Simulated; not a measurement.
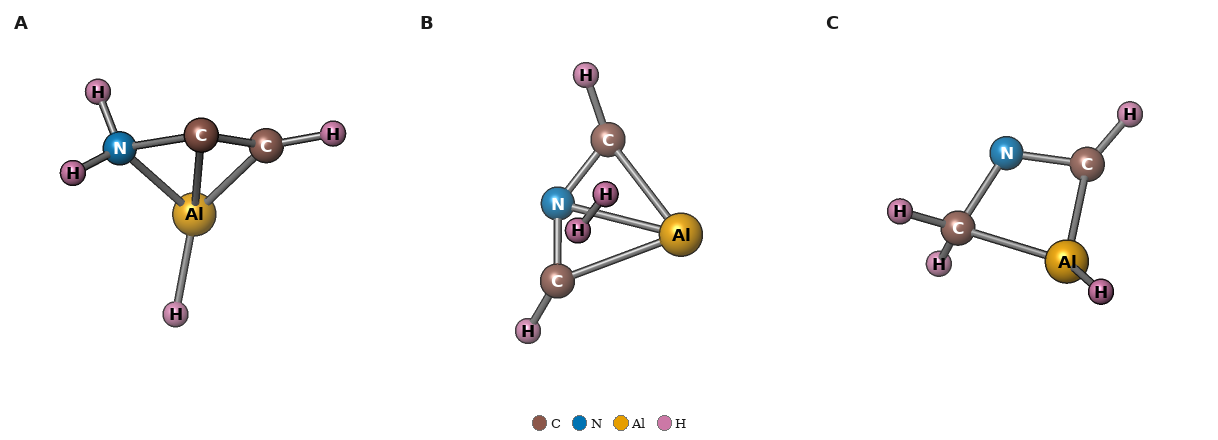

3 stationary structures of one formula. Geometries: PBE-D4/def2-SVP. Electronic energies: PBE-D4/def2-SVP, without zero-point energy. No frequency run is at hand to confirm each as a minimum. Each is one conformer, not always the lowest.

### Which is lowest in energy, and by how much?

C is lowest (C1); A lies 0.805 eV above it (C1), B lies 1.769 eV above it (C1).

Time and hardware: 3 timed runs behind this (inputs of 8 atoms) took 17 to 27 s of wall time each, on 2 threads of Arm Neoverse V2. The hosts were shared with other jobs. The program was a development build.
